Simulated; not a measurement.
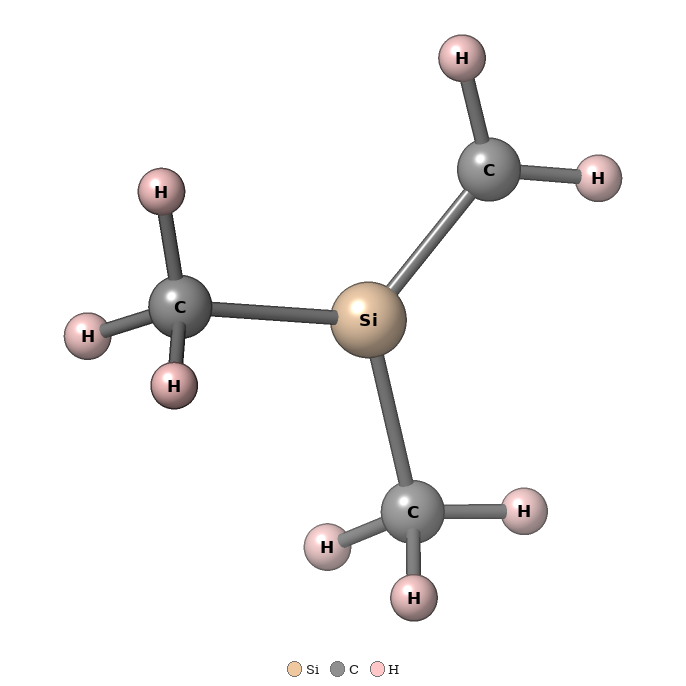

Depth is shown by fading: the farther an atom, the more it takes the colour of the background. Computed geometry: PBE0-D4/def2-TZVP optimisation.

Which symmetry elements does this geometry have?

It has 1 C2 axis and 2 mirror planes, so the point group is C2v. The group has 4 operations. The geometry is achiral, and symmetry allows a dipole moment.

Timing: the PBE0-D4/def2-TZVP relaxation behind this (12 atoms in its input) took 3.3 s on 8 threads of Intel Xeon 6975P-C. The host was shared with other jobs. The program was a development build.
